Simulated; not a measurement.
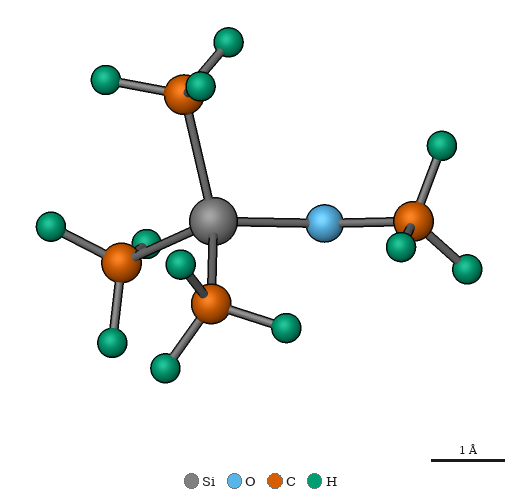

This is the input geometry for a relaxation of C4H12OSi. Style: ball-and-stick. Shown at a tilt.

The run prepares the start of a later molecular dynamics calculation, from a guessed geometry.

The calculation used RKS B3LYP/6-31G.

Input
```yaml
crystal:
  periodic: [false, false, false]
  atoms:
    - { symbol: Si, position_ang: [0.0, 0.0, 0.0] }
    - { symbol: O, position_ang: [0.0, 0.0, 1.68] }
    - { symbol: C, position_ang: [-1.1112, -0.3437, 2.4945] }
    - { symbol: H, position_ang: [-1.814, -0.9775, 1.9143] }
    - { symbol: H, position_ang: [-0.7584, -0.9037, 3.3856] }
    - { symbol: H, position_ang: [-1.6313, 0.5809, 2.8212] }
    - { symbol: C, position_ang: [1.7634, 0.0, -0.6227] }
    - { symbol: H, position_ang: [2.1111, -1.0463, -0.7509] }
    - { symbol: H, position_ang: [1.8119, 0.5276, -1.5981] }
    - { symbol: H, position_ang: [2.4154, 0.5187, 0.1108] }
    - { symbol: C, position_ang: [-0.8808, 1.5259, -0.6227] }
    - { symbol: H, position_ang: [-1.9334, 1.2723, -0.8671] }
    - { symbol: H, position_ang: [-0.8624, 2.3106, 0.1622] }
    - { symbol: H, position_ang: [-0.3704, 1.9025, -1.5336] }
    - { symbol: C, position_ang: [-0.8808, -1.5259, -0.6227] }
    - { symbol: H, position_ang: [-1.3804, -2.0377, 0.2261] }
    - { symbol: H, position_ang: [-1.6409, -1.2332, -1.3768] }
    - { symbol: H, position_ang: [-0.1449, -2.2146, -1.0879] }
basis:
  gaussian: { orbitals: "6-31G" }
hamiltonian:
  xc: b3lyp
relax:
  f_tol: 0.02
  max_steps: 40
```

Launched with:
```bash
dft run input.yaml --threads 1 --pin off --max-ram 2048MiB --backend cpu --events-out ev --progress --plain --runs-dir out
```

What does the optimiser find from here?

Answer. H16 moves most after the best rigid fit: 1.04 Å. Largest moves by element: H 1.04 Å, O 0.29 Å, C 0.26 Å, Si 0.09 Å. Some distances before and after: Si1–O2 1.680 → 1.747 Å, Si1–C11 1.869 → 1.913 Å, Si1–C7 1.870 → 1.899 Å, O2–C3 1.420 → 1.444 Å. Among the angles between lasting bonds that change: O2–Si1–C7 109.4° → 103.9°, O2–C3–H4 109.5° → 111.8°, Si1–C11–H12 109.5° → 111.8°. Among other motions, groups turn about Si1–C15 by about 50°, O2–C3 by about 35°, Si1–C11 by about 35°. Over 11 accepted moves (13 points after the start) the energy falls by 0.416 eV. Largest force component: 1.4 eV/Å at the start, 0.007 eV/Å at the end. The line search rejected the trial steps at points 7, 8 of the run, counted from 0. The forces were under the threshold at step 9 (counted from 0), but the run went on from there. The run took 3.9 min on 1 thread of Intel(R) Xeon(R) Processor @ 2.50GHz (Skylake/Cascade Lake) (shared host), peak memory 0.22 GiB.

Final geometry:

```xyz
18

Si   -0.0210   -0.0578   -0.0640
O     0.0612   -0.2841    1.6662
C    -1.0656   -0.3934    2.5619
H    -1.7027   -1.2548    2.3145
H    -0.6679   -0.5325    3.5701
H    -1.6849    0.5150    2.5514
C     1.7992    0.0271   -0.5989
H     2.3219   -0.8925   -0.3169
H     1.8857    0.1568   -1.6839
H     2.3018    0.8665   -0.1081
C    -0.9447    1.5670   -0.4712
H    -1.9813    1.5457   -0.1161
H    -0.4428    2.4225   -0.0067
H    -0.9654    1.7299   -1.5555
C    -0.9159   -1.5387   -0.8791
H    -1.9533   -1.6253   -0.5368
H    -0.9310   -1.4192   -1.9692
H    -0.4004   -2.4764   -0.6452
```

The end point in the same view:

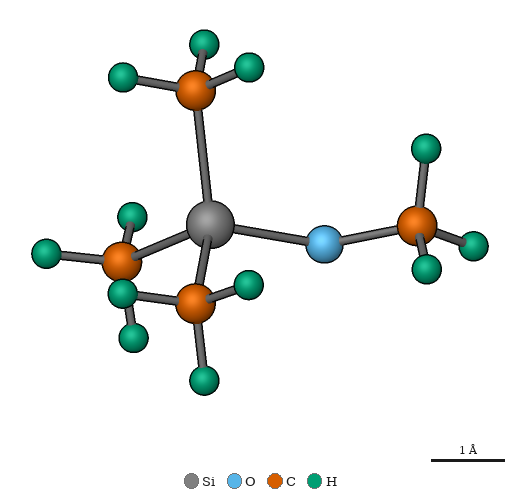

Limits of the set-up: the basis has no polarisation functions, which atoms past neon need.
